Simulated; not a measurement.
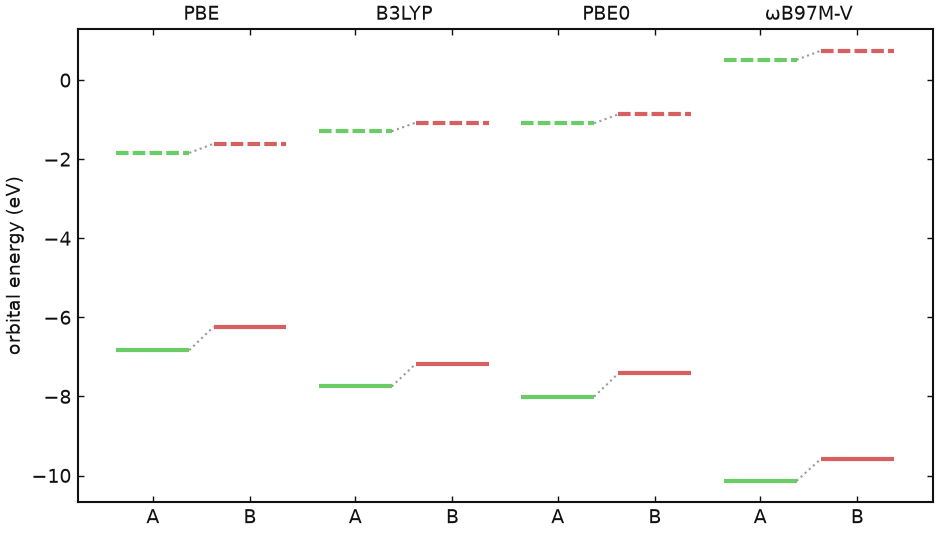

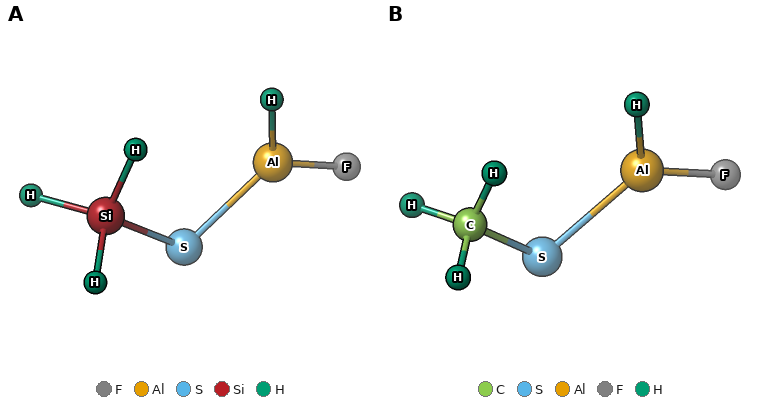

One change: A, AlSiH₄SF (SMILES [F][AlH][S][SiH3]), becomes B, CH₄AlFS (SMILES C[S][AlH][F]). SiH₃ on S is replaced by CH₃. HOMO (solid) and LUMO (dashed) computed in def2-TZVPP at PBE0-D4/def2-TZVP geometries, both minima by their frequencies, gas phase. Empty levels above zero depend strongly on the basis.

Question: What does the change do to HOMO and LUMO?

Answer: PBE: the HOMO rises by 0.59 eV, the LUMO rises by 0.23 eV, and the separation goes from 4.99 to 4.63 eV. B3LYP: the HOMO rises by 0.58 eV, the LUMO rises by 0.22 eV, and the separation goes from 6.45 to 6.10 eV. PBE0: the HOMO rises by 0.59 eV, the LUMO rises by 0.23 eV, and the separation goes from 6.91 to 6.55 eV. ωB97M-V: the HOMO rises by 0.56 eV, the LUMO rises by 0.23 eV, and the separation goes from 10.65 to 10.32 eV.

Question: Do the functionals agree on the effect?

Answer: They agree on the direction for both levels; the HOMO shift lies between 0.56 and 0.59 eV and the LUMO shift between 0.22 and 0.23 eV, while the separations themselves differ by up to 5.7 eV between functionals.

Caveats: one conformer of each flexible molecule.
